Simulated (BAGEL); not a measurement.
# C2H5BClF (SMILES BC(F)CCl) at RI-MP2/def2-SVP (density fitting with cc-pvqz-jkfit)

Aim: the energy change on altering one bond length of C2H5BClF at RI-MP2/def2-SVP (density fitting with cc-pvqz-jkfit), from 2 runs. 

Program for the calculation: BAGEL 1.2.2.

5 further runs of the same task are left out: 3 that didn't finish, 2 set aside as unsound or not needed.

### 1 Starting point

C2H5BClF: 10 atoms, total charge 0, spin state singlet. As SMILES, `BC(F)CCl`. The shape is that of a PBE0-D4/def2-TZVP optimisation. This is one conformer, not always the lowest.

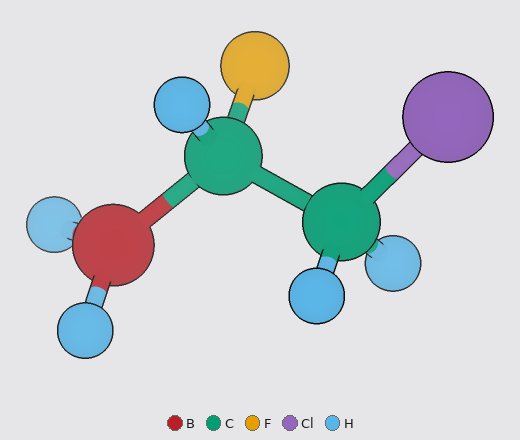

Viewed from a chosen angle; boron red, carbon teal, fluorine amber, chlorine purple, hydrogen blue.

### 2 The energy at RI-MP2/def2-SVP (density fitting with cc-pvqz-jkfit)

Contents of input.json:

```json
{ "bagel": [

{
  "title": "molecule",
  "basis": "svp",
  "df_basis": "cc-pvqz-jkfit",
  "angstrom": true,
  "geometry": [
    { "atom": "B", "xyz": [      -1.309200,      -0.711700,      -0.281200 ] },
    { "atom": "C", "xyz": [       0.178900,      -0.496800,       0.126500 ] },
    { "atom": "F", "xyz": [       0.520300,      -1.080300,       1.336000 ] },
    { "atom": "C", "xyz": [       0.655300,       0.934900,       0.100000 ] },
    { "atom": "Cl", "xyz": [       2.428700,       1.067800,       0.206300 ] },
    { "atom": "H", "xyz": [      -2.010300,      -1.450800,       0.336900 ] },
    { "atom": "H", "xyz": [      -1.707400,      -0.172300,      -1.270600 ] },
    { "atom": "H", "xyz": [       0.728500,      -1.046200,      -0.665100 ] },
    { "atom": "H", "xyz": [       0.248500,       1.491800,       0.943700 ] },
    { "atom": "H", "xyz": [       0.349800,       1.412800,      -0.829700 ] }
  ]
},

{ "title": "hf" },

{ "title": "mp2", "ncore": 9 }

]}
```

Launch:

```sh
$ BAGEL_NUM_THREADS=1 BAGEL input.json > input.out
```

What it wrote:

```text
* using 1 threads per process

  ===============================================================
  ===============================================================

  *** Geometry ***

  { "atom" : "B", "xyz" : [     -2.474029,     -1.344918,     -0.531391 ] },
  { "atom" : "C", "xyz" : [      0.338072,     -0.938816,      0.239050 ] },
  { "atom" : "F", "xyz" : [      0.983225,     -2.041471,      2.524674 ] },
  { "atom" : "C", "xyz" : [      1.238338,      1.766705,      0.188973 ] },
  { "atom" : "Cl", "xyz" : [      4.589578,      2.017850,      0.389850 ] },
  { "atom" : "H", "xyz" : [     -3.798916,     -2.741615,      0.636649 ] },
  { "atom" : "H", "xyz" : [     -3.226518,     -0.325600,     -2.401086 ] },
  { "atom" : "H", "xyz" : [      1.376665,     -1.977031,     -1.256857 ] },
  { "atom" : "H", "xyz" : [      0.469597,      2.819093,      1.783335 ] },
  { "atom" : "H", "xyz" : [      0.661026,      2.669805,     -1.567906 ] },

  Number of auxiliary basis functions:      827

  Since a DF basis is specified, we compute 2- and 3-index integrals:
    o Being stored without compression. Storage requirement is 0.065 GB

  Number of basis functions:       99
  Number of electrons      :       48

    * METHOD: MOLECULE                             0.56

  *** RHF ***

  === Nuclear Repulsion ===
   208.8146849902

      * DIIS with orbital gradients will be used.

  === RHF iteration (svp) ===
      0       -661.80121327          0.01176390           0.13
      1       -661.90683417          0.00586714           0.14
      2       -661.93080289          0.00157710           0.13
      3       -661.93305883          0.00029176           0.13
      4       -661.93312733          0.00008154           0.13
      5       -661.93313521          0.00002773           0.13
      6       -661.93313629          0.00000913           0.13
      7       -661.93313641          0.00000329           0.12
      8       -661.93313643          0.00000142           0.14
      9       -661.93313643          0.00000067           0.14
     10       -661.93313643          0.00000026           0.13
     11       -661.93313643          0.00000009           0.12
     12       -661.93313643          0.00000004           0.12
     13       -661.93313643          0.00000001           0.12
     14       -661.93313643          0.00000001           0.12
    * SCF iteration converged.

    * Permanent dipole moment:
           (    0.912022,    -0.265290,     0.715395) a.u.

    * METHOD: HF                                   2.20

  *** RHF ***

  === Nuclear Repulsion ===
   208.8146849902

      * DIIS with orbital gradients will be used.

  === RHF iteration (svp) ===
      0       -661.93313643          0.00000000           0.12
    * SCF iteration converged.

    * Permanent dipole moment:
           (    0.912022,    -0.265290,     0.715395) a.u.

  === DF-MP2 calculation ===

    * freezing 9 orbitals
    * 3-index integral transformation done
    * assembly done

      MP2 correlation energy:   -0.6741326329      0.09

      MP2 total energy:       -662.6072690637

    * METHOD: MP2                                  0.36

  ===============================================================
```

Run time: 3.6 s. Hardware: 1 thread of Intel Xeon 6975P-C (Granite Rapids), shared host; peak memory 0.22 GiB.

### 3 The distorted shape, same level

Contents of calc.json:

```json
{ "bagel" : [

{
  "title" : "molecule",
  "basis" : "svp",
  "df_basis" : "cc-pvqz-jkfit",
  "angstrom" : true,
  "geometry" : [
    { "atom" : "B", "xyz" : [      -1.391646,      -0.629284,      -0.162451 ] },
    { "atom" : "C", "xyz" : [       0.096454,      -0.414384,       0.245249 ] },
    { "atom" : "F", "xyz" : [       0.437854,      -0.997884,       1.454749 ] },
    { "atom" : "C", "xyz" : [       0.572854,       1.017316,       0.218749 ] },
    { "atom" : "Cl", "xyz" : [       2.346254,       1.150216,       0.325049 ] },
    { "atom" : "H", "xyz" : [      -2.092746,      -1.368384,       0.455649 ] },
    { "atom" : "H", "xyz" : [      -1.789846,      -0.089884,      -1.151851 ] },
    { "atom" : "H", "xyz" : [       0.728500,      -1.046200,      -0.665100 ] },
    { "atom" : "H", "xyz" : [       0.166054,       1.574216,       1.062449 ] },
    { "atom" : "H", "xyz" : [       0.267354,       1.495216,      -0.710951 ] }
  ]
},

{
  "title" : "hf"
},

{
  "title" : "mp2",
  "ncore" : 9
}

]}
```

Launch:

```sh
$ BAGEL_NUM_THREADS=1 BAGEL calc.json > calc.out
```

What it wrote:

```text
* using 1 threads per process

  ===============================================================
  ===============================================================

  *** Geometry ***

  { "atom" : "B", "xyz" : [     -2.629830,     -1.189174,     -0.306988 ] },
  { "atom" : "C", "xyz" : [      0.182272,     -0.783072,      0.463453 ] },
  { "atom" : "F", "xyz" : [      0.827424,     -1.885727,      2.749077 ] },
  { "atom" : "C", "xyz" : [      1.082537,      1.922449,      0.413376 ] },
  { "atom" : "Cl", "xyz" : [      4.433777,      2.173593,      0.614254 ] },
  { "atom" : "H", "xyz" : [     -3.954717,     -2.585871,      0.861052 ] },
  { "atom" : "H", "xyz" : [     -3.382319,     -0.169856,     -2.176683 ] },
  { "atom" : "H", "xyz" : [      1.376665,     -1.977031,     -1.256857 ] },
  { "atom" : "H", "xyz" : [      0.313797,      2.974837,      2.007738 ] },
  { "atom" : "H", "xyz" : [      0.505226,      2.825549,     -1.343503 ] },

  Number of auxiliary basis functions:      827

  Since a DF basis is specified, we compute 2- and 3-index integrals:
    o Being stored without compression. Storage requirement is 0.065 GB

  Number of basis functions:       99
  Number of electrons      :       48

    * METHOD: MOLECULE                             0.57

  *** RHF ***

  === Nuclear Repulsion ===
   208.0647321879

      * DIIS with orbital gradients will be used.

  === RHF iteration (svp) ===
      0       -661.78375172          0.01184407           0.13
      1       -661.89121290          0.00601908           0.14
      2       -661.91678209          0.00158903           0.13
      3       -661.91915312          0.00030139           0.13
      4       -661.91923171          0.00008908           0.12
      5       -661.91924163          0.00003160           0.12
      6       -661.91924310          0.00001034           0.12
      7       -661.91924328          0.00000375           0.12
      8       -661.91924330          0.00000171           0.12
      9       -661.91924331          0.00000077           0.13
     10       -661.91924331          0.00000029           0.13
     11       -661.91924331          0.00000010           0.13
     12       -661.91924331          0.00000004           0.12
     13       -661.91924331          0.00000002           0.14
     14       -661.91924331          0.00000001           0.13
    * SCF iteration converged.

    * Permanent dipole moment:
           (    0.904857,    -0.296288,     0.674215) a.u.

    * METHOD: HF                                   2.17

  *** RHF ***

  === Nuclear Repulsion ===
   208.0647321879

      * DIIS with orbital gradients will be used.

  === RHF iteration (svp) ===
      0       -661.91924331          0.00000000           0.18
    * SCF iteration converged.

    * Permanent dipole moment:
           (    0.904857,    -0.296288,     0.674215) a.u.

  === DF-MP2 calculation ===

    * freezing 9 orbitals
    * 3-index integral transformation done
    * assembly done

      MP2 correlation energy:   -0.6769680200      0.10

      MP2 total energy:       -662.5962113301

    * METHOD: MP2                                  0.42

  ===============================================================
```

Wall time 3.6 s (1 thread of Intel Xeon 6975P-C (Granite Rapids), shared host); peak memory 0.21 GiB.

### 4 What came out

Level: RI-MP2/def2-SVP (density fitting with cc-pvqz-jkfit), 9 core orbitals frozen.

| quantity | value |
| --- | --- |
| first shape: total energy | -662.60727 Eh |
| first shape: correlation energy (9 core orbitals frozen) | -674.1 mEh |
| distorted shape: total energy | -662.59621 Eh |
| distorted shape: correlation energy (9 core orbitals frozen) | -677.0 mEh |
| energy change with the C2–H8 bond stretched from 1.109 to 1.276 Å | 0.301 eV |

In words: With the C2–H8 bond stretched from 1.109 to 1.276 Å the energy rises by 0.30 eV (29.0 kJ/mol). The first shape isn't relaxed at this level, so the change isn't measured from a minimum.
